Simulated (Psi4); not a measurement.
# H3NO (hydroxylamine) at SVWN5/def2-TZVPP

Aim: the vertical ionisation energy of H3NO (hydroxylamine) at SVWN5/def2-TZVPP, from 2 runs. Input form: a Python script.

The results are computed with Psi4 1.11.

2 further runs of the same task are left out: 2 set aside as unsound or not needed. Runs told in other sessions of the task aren't counted.

### Step 1. The molecule

H3NO has 5 atoms, charge 0, and is taken as a singlet. As SMILES, `NO`. Geometry: relaxed at PBE0-D4/def2-TZVP. This is one conformer, not always the lowest.

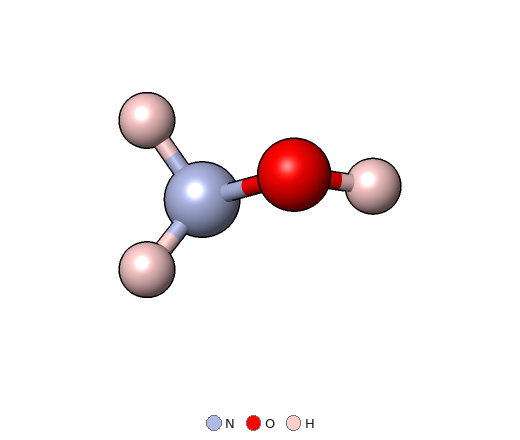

Viewed from a chosen angle; nitrogen light blue, oxygen red, hydrogen pink.

### Step 2. Energy and gradient at SVWN5/def2-TZVPP

Input file h3no.py:

```python
import psi4

psi4.set_memory('2200 MB')
psi4.set_num_threads(1)
psi4.set_output_file('run.log', False)

geom = psi4.geometry("""
N     -0.31203158    -0.68273915    -0.60692334
O      0.68872958     1.25863319     0.96009425
H     -0.30743954    -2.24881188     0.50412224
H     -2.15740583    -0.20756752    -0.84321469
H      2.08816626     1.88046647    -0.01405956
units bohr
symmetry c1
""")

psi4.set_options({
    'basis': 'def2-TZVPP',
    'reference': 'rks',
    'puream': True,
    'e_convergence': 1e-09,
    'd_convergence': 1e-08,
    'scf_type': 'pk',
    'dft_radial_points': 99,
    'dft_spherical_points': 590,
})

energy_value, wavefunction = psi4.gradient("scf", dft_functional={"name": "SVWN5", "x_functionals": {"LDA_X": {}}, "c_functionals": {"LDA_C_VWN": {}}}, return_wfn=True)
psi4.oeprop(wavefunction, "MAYER_INDICES", "MULLIKEN_CHARGES", "WIBERG_LOWDIN_INDICES")
print('gradient / Eh bohr^-1')
print(energy_value.np.round(6))
print(f'energy = {wavefunction.energy():.10f} Eh')
```

Command:

```sh
$ python h3no.py
```

run.log:

```text
INFO     [psi4.driver.task_planner:259] PLANNING Atomic:  keywords={'DFT_RADIAL_POINTS': 99, 'DFT_SPHERICAL_POINTS': 590, 'D_CONVERGENCE': 1e-08, 'E_CONVERGENCE': 1e-09, 'PUREAM': 1, 'REFERENCE': 'RKS', 'SCF_TYPE': 'PK', 'function_kwargs': {}}
INFO     [psi4.driver.driver:644] Compute gradient(): method=scf, basis=def2-tzvpp, molecule=default, nre=39.593666455499566
 [ 0.00832036  0.00403201 -0.00529936]
 [-0.00028079  0.00756306 -0.0046918 ]
 [ 0.00847069 -0.00211902  0.00169431]
 [-0.00838775 -0.00369149  0.00591866]]

    h
    h
    h

    -----------------------------------------------------------------------

    Memory:     2.0 GiB
    Threads:    1
                ecpint, einsums, f̶o̶r̶t̶e̶, gauxc, gcp, g̶d̶m̶a̶, geometric, g̶p̶u̶_̶d̶f̶c̶c̶,
                i̶n̶t̶e̶g̶r̶a̶t̶o̶r̶x̶x̶, i̶p̶i̶, libefp, m̶d̶i̶, m̶p̶2̶d̶, m̶r̶c̶c̶, ooo,
                o̶p̶e̶n̶f̶e̶r̶m̶i̶o̶n̶p̶s̶i̶4̶, pcmsolver, p̶s̶i̶4̶f̶o̶c̶k̶c̶i̶, p̶s̶i̶x̶a̶s̶,
                p̶y̶e̶i̶n̶s̶u̶m̶s̶, r̶e̶s̶p̶, s̶i̶m̶i̶n̶t̶, s̶n̶s̶m̶p̶2̶,
                v̶2̶r̶d̶m̶_̶c̶a̶s̶s̶c̶f̶

gradient() will perform analytic gradient computation.

   => Loading Basis Set <=

    Name: DEF2-TZVPP
    Role: ORBITAL
    Keyword: BASIS

         ---------------------------------------------------------
                                   SCF
                              RKS Reference
                        1 Threads,   2098 MiB Core
         ---------------------------------------------------------

  ==> Geometry <==

    Molecular point group: c1
    Full point group: C1

    Geometry (in Bohr), charge = 0, multiplicity = 1:

       Center              X                  Y                   Z               Mass
    ------------   -----------------  -----------------  -----------------  -----------------
         N           -0.501821558374    -0.985295819974    -0.803823081622    14.003074004430
         O            0.498939601626     0.956076520026     0.763194508378    15.994914619570
         H           -0.497229518374    -2.551368549974     0.307222498378     1.007825032230
         H           -2.347195808374    -0.510124189974    -1.040114431622     1.007825032230
         H            1.898376281626     1.577909800026    -0.210959301622     1.007825032230

  Running in c1 symmetry.

  Rotational constants: A =      6.47625  B =      0.86813  C =      0.86585 [cm^-1]
  Rotational constants: A = 194152.95437  B =  26025.83555  C =  25957.46182 [MHz]
  Nuclear repulsion =   39.593666455499566

  Charge       = 0
  Multiplicity = 1
  Electrons    = 18
  Nalpha       = 9
  Nbeta        = 9

  ==> Algorithm <==

  SCF Algorithm Type is PK.
  DIIS enabled.
  MOM disabled.
  Fractional occupation disabled.
  Guess Type is SAD.
  Energy threshold   = 1.00e-09
  Density threshold  = 1.00e-08
  Integral threshold = 1.00e-12

  ==> Primary Basis <==

  Basis Set: DEF2-TZVPP
    Blend: DEF2-TZVPP
    Number of shells: 40
    Number of basis functions: 104
    Number of Cartesian functions: 117
    Spherical Harmonics?: true
    Max angular momentum: 3

  ==> DFT Potential <==

   => LibXC <=

    Version 7.1.2

   => Composite Functional: SVWN5 <=

    Slater exchange
    Vosko, Wilk & Nusair (VWN5)

    Deriv               =              1
    GGA                 =          FALSE
    Meta                =          FALSE

    Exchange Hybrid     =          FALSE
    MP2 Hybrid          =          FALSE

   => Exchange Functionals <=

    1.0000         XC_LDA_X

   => Correlation Functionals <=

    1.0000     XC_LDA_C_VWN

   => LibXC Density Thresholds  <==

    XC_LDA_C_VWN:  1.00E-15
    XC_LDA_X:  1.00E-15

   => Molecular Quadrature <=

    Radial Scheme          =       TREUTLER
    Pruning Scheme         =           NONE
    Nuclear Scheme         =       TREUTLER

    Blocking Scheme        =         OCTREE
    BS radius alpha        =              1
    Pruning alpha          =              1
    Radial Points          =             99
    Spherical Points       =            590
    Total Points           =         281111
    Total Blocks           =           2090
    Max Points             =            256
    Max Functions          =            103
    Weights Tolerance      =       1.00E-15

  ==> Integral Setup <==

  Using in-core PK algorithm.
   Calculation information:
      Number of atoms:                   5
      Number of AO shells:              40
      Number of primitives:             64
      Number of atomic orbitals:       117
      Number of basis functions:       104

      Integral cutoff                 1.00e-12
      Number of threads:                 1

  Performing in-core PK
  Using 29817060 doubles for integral storage.
  We computed 334171 shell quartets total.
  Whereas there are 336610 unique shell quartets.

  ==> DiskJK: Disk-Based J/K Matrices <==

    J tasked:                  Yes
    K tasked:                   No
    wK tasked:                  No
    Memory [MiB]:             1379
    Schwarz Cutoff:          1E-12

  Cached 100.0% of DFT collocation blocks in 0.189 [GiB].

  Minimum eigenvalue in the overlap matrix is 1.0088309556E-03.
  Reciprocal condition number of the overlap matrix is 1.5386511475E-04.
    Using symmetric orthogonalization.

  ==> Pre-Iterations <==

  SCF Guess: Superposition of Atomic Densities via on-the-fly atomic UHF (no occupation information).

   -------------------------
    Irrep   Nso     Nmo
   -------------------------
     A        104     104
   -------------------------
    Total     104     104
   -------------------------

  ==> Iterations <==

                        Total Energy        Delta E     RMS |[F,P]|

   @RKS iter SAD:  -130.42512250055807   -1.30425e+02   0.00000e+00
   @RKS iter   1:  -130.52403005871929   -9.89076e-02   7.68669e-03 ADIIS/DIIS
   @RKS iter   2:  -129.99911103457634    5.24919e-01   1.29845e-02 ADIIS/DIIS
   @RKS iter   3:  -130.77631189324183   -7.77201e-01   7.69889e-04 ADIIS/DIIS
   @RKS iter   4:  -130.77699010995357   -6.78217e-04   6.91768e-04 ADIIS/DIIS
   @RKS iter   5:  -130.77866205776459   -1.67195e-03   2.12143e-04 ADIIS/DIIS
   @RKS iter   6:  -130.77883221697806   -1.70159e-04   2.14989e-05 DIIS
   @RKS iter   7:  -130.77883408409028   -1.86711e-06   2.41836e-06 DIIS
   @RKS iter   8:  -130.77883411127749   -2.71872e-08   7.04456e-07 DIIS
   @RKS iter   9:  -130.77883411386352   -2.58603e-09   5.72919e-08 DIIS
   @RKS iter  10:  -130.77883411387734   -1.38130e-11   1.06862e-08 DIIS
   @RKS iter  11:  -130.77883411387796   -6.25278e-13   1.31259e-09 DIIS
  Energy and wave function converged.

  ==> Post-Iterations <==

   Electrons on quadrature grid:
      Ntotal   =   18.0000000284 ; deviation = 2.841e-08

    Orbital Energies [Eh]
    ---------------------

    Doubly Occupied:

       1A    -18.628786     2A    -13.892448     3A     -0.971836
       4A     -0.727621     5A     -0.461300     6A     -0.454702
       7A     -0.391884     8A     -0.246960     9A     -0.217405

    Virtual:

      10A      0.009774    11A      0.017640    12A      0.079309
      13A      0.085926    14A      0.281040    15A      0.292644
      16A      0.302840    17A      0.359717    18A      0.366802
      19A      0.411611    20A      0.414602    21A      0.436634
      22A      0.463360    23A      0.530755    24A      0.574125
      25A      0.605554    26A      0.656924    27A      0.742461
      28A      0.867549    29A      0.943112    30A      0.975716
      31A      1.122339    32A      1.140184    33A      1.200958
      34A      1.233408    35A      1.310328    36A      1.399306
      37A      1.416122    38A      1.447456    39A      1.688269
      40A      1.755512    41A      1.827381    42A      1.853806
      43A      1.859002    44A      2.034975    45A      2.073396
      46A      2.175372    47A      2.249642    48A      2.448128
      49A      2.465816    50A      2.607673    51A      2.726586
      52A      2.879003    53A      2.967820    54A      2.996734
      55A      3.110743    56A      3.159591    57A      3.184039
      58A      3.223608    59A      3.233110    60A      3.264140
      61A      3.325456    62A      3.451450    63A      3.516499
      64A      3.564326    65A      3.680683    66A      3.758421
      67A      3.765923    68A      3.819001    69A      3.829446
      70A      3.879336    71A      3.986391    72A      4.091674
      73A      4.169895    74A      4.188737    75A      4.240109
      76A      4.363655    77A      4.505384    78A      4.565880
      79A      4.650776    80A      4.770632    81A      4.855348
      82A      4.978364    83A      5.064794    84A      5.243270
      85A      5.287805    86A      5.327322    87A      5.519118
      88A      5.733611    89A      5.748426    90A      5.777931
      91A      5.907237    92A      6.284920    93A      6.315385
      94A      6.326411    95A      6.381843    96A      6.499086
      97A      6.582162    98A      6.618859    99A      6.675803
     100A      7.021713   101A      7.206957   102A      7.510308
     103A     32.034937   104A     43.596355

    Final Occupation by Irrep:
              A
    DOCC [     9 ]
    NA   [     9 ]
    NB   [     9 ]

  @RKS Final Energy:  -130.77883411387796

   => Energetics <=

    Nuclear Repulsion Energy =             39.5936664554995659
    One-Electron Energy =                -258.1444045261318934
    Two-Electron Energy =                 103.3128065801172681
    DFT Exchange-Correlation Energy =     -15.5409026233629053
    Empirical Dispersion Energy =           0.0000000000000000
    VV10 Nonlocal Energy =                  0.0000000000000000
    Total Energy =                       -130.7788341138779629

Computation Completed

Properties will be evaluated at   0.000000,   0.000000,   0.000000 [a0]

Properties computed using the SCF density matrix

 Multipole Moments:

 ------------------------------------------------------------------------------------
     Multipole            Electronic (a.u.)      Nuclear  (a.u.)        Total (a.u.)
 ------------------------------------------------------------------------------------

 L = 1.  Multiply by 2.5417464519 to convert [e a0] to [Debye]
 Dipole X            :          0.3608323           -0.4672831           -0.1064508
 Dipole Y            :          0.5741243           -0.7320415           -0.1579172
 Dipole Z            :          0.3737414           -0.4650567           -0.0913154
 Magnitude           :                                                    0.2112063

 ------------------------------------------------------------------------------------

	total time  =          6 seconds =       0.10 minutes

         ------------------------------------------------------------
                                   SCF GRAD
         ------------------------------------------------------------

  ==> Geometry <==

    Molecular point group: c1
    Full point group: C1

    Geometry (in Bohr), charge = 0, multiplicity = 1:

       Center              X                  Y                   Z               Mass
    ------------   -----------------  -----------------  -----------------  -----------------
         N           -0.501821558374    -0.985295819974    -0.803823081622    14.003074004430
         O            0.498939601626     0.956076520026     0.763194508378    15.994914619570
         H           -0.497229518374    -2.551368549974     0.307222498378     1.007825032230
         H           -2.347195808374    -0.510124189974    -1.040114431622     1.007825032230
         H            1.898376281626     1.577909800026    -0.210959301622     1.007825032230

  Nuclear repulsion =   39.593666455499566

  ==> Basis Set <==

  Basis Set: DEF2-TZVPP
    Blend: DEF2-TZVPP
    Number of shells: 40
    Number of basis functions: 104
    Number of Cartesian functions: 117
    Spherical Harmonics?: true
    Max angular momentum: 3

  ==> DirectJKGrad: Integral-Direct SCF Gradients <==

    Gradient:                    1
    J tasked:                  Yes
    K tasked:                   No
    wK tasked:                  No
    Integrals threads:           1
    Schwarz Cutoff:          1E-12

  ==> DFT Potential <==

   => LibXC <=

    Version 7.1.2

   => Composite Functional: SVWN5 <=

    Slater exchange
    Vosko, Wilk & Nusair (VWN5)

    Deriv               =              1
    GGA                 =          FALSE
    Meta                =          FALSE

    Exchange Hybrid     =          FALSE
    MP2 Hybrid          =          FALSE

   => Exchange Functionals <=

    1.0000         XC_LDA_X

   => Correlation Functionals <=

    1.0000     XC_LDA_C_VWN

   => LibXC Density Thresholds  <==

    XC_LDA_C_VWN:  1.00E-15
    XC_LDA_X:  1.00E-15

   => Molecular Quadrature <=

    Radial Scheme          =       TREUTLER
    Pruning Scheme         =           NONE
    Nuclear Scheme         =       TREUTLER

    Blocking Scheme        =         OCTREE
    BS radius alpha        =              1
    Pruning alpha          =              1
    Radial Points          =             99
    Spherical Points       =            590
    Total Points           =         281111
    Total Blocks           =           2090
    Max Points             =            256
    Max Functions          =            103
    Weights Tolerance      =       1.00E-15

  -Total Gradient:
     Atom            X                  Y                   Z
    ------   -----------------  -----------------  -----------------
       1       -0.008123287345    -0.005784568420     0.002379137230
       2        0.008320363388     0.004032008921    -0.005299361880
       3       -0.000280785219     0.007563056772    -0.004691798079
       4        0.008470685837    -0.002119024142     0.001694308199
       5       -0.008387746897    -0.003691491962     0.005918664625

	total time  =          3 seconds =       0.05 minutes

Properties will be evaluated at   0.000000,   0.000000,   0.000000 [a0]
OEProp: No title given, name of density matrix used for the following properties is 'SCF density'
  Mulliken Charges: (a.u.)
   Center  Symbol    Alpha    Beta     Spin     Total
       1     N     3.61615  3.61615  0.00000 -0.23230
       2     O     4.14927  4.14927  0.00000 -0.29853
       3     H     0.42170  0.42170  0.00000  0.15659
       4     H     0.42170  0.42170  0.00000  0.15661
       5     H     0.39119  0.39119  0.00000  0.21763

   Total alpha =  9.00000, Total beta =  9.00000, Total charge =  0.00000

  Mayer Bond Indices:

  Irrep: 1 Size: 5 x 5

                 1                   2                   3                   4                   5

    1     0.00000000000000     0.93285039406726     0.99176626789696     0.99178186943944     0.01480732639334
    2     0.93285039406726     0.00000000000000     0.00959991501155     0.00958240483083     1.01261330134381
    3     0.99176626789696     0.00959991501155     0.00000000000000     0.00973854115446     0.00401899938134
    4     0.99178186943944     0.00958240483083     0.00973854115446     0.00000000000000     0.00403470633329
    5     0.01480732639334     1.01261330134381     0.00401899938134     0.00403470633329     0.00000000000000

  Atomic Valences:

 #  #
 Irrep: 1
      1:    2.931205857797002
      2:    1.964646015253455
      3:    1.015123723444313
      4:    1.015137521758019
      5:    1.035474333451782

  Wiberg Bond Indices using Orthogonal Lowdin Orbitals:

  Irrep: 1 Size: 5 x 5

                 1                   2                   3                   4                   5

    1     0.00000000000000     1.32682543484263     1.18886821486175     1.18885107093832     0.16573042068916
    2     1.32682543484263     0.00000000000000     0.12105018615732     0.12101717772015     1.47295585434868
    3     1.18886821486175     0.12105018615732     0.00000000000000     0.14190896693776     0.01532185780067
    4     1.18885107093832     0.12101717772015     0.14190896693776     0.00000000000000     0.01532688933673
    5     0.16573042068916     1.47295585434868     0.01532185780067     0.01532688933673     0.00000000000000

  Atomic Valences:

 #  #
 Irrep: 1
      1:    3.870275141331864
      2:    3.041848653068778
      3:    1.467149225757496
      4:    1.467104104932973
      5:    1.669335022175234
```

On the terminal:

```text
gradient / Eh bohr^-1
[[-0.008123 -0.005785  0.002379]
 [ 0.00832   0.004032 -0.005299]
 [-0.000281  0.007563 -0.004692]
 [ 0.008471 -0.002119  0.001694]
 [-0.008388 -0.003691  0.005919]]
energy = -130.7788341139 Eh
```

Run time: 10 s. Hardware: 1 thread of Intel Xeon 6975P-C (Granite Rapids), shared host; peak memory 0.64 GiB.

(Continued in part 2 of 2.)
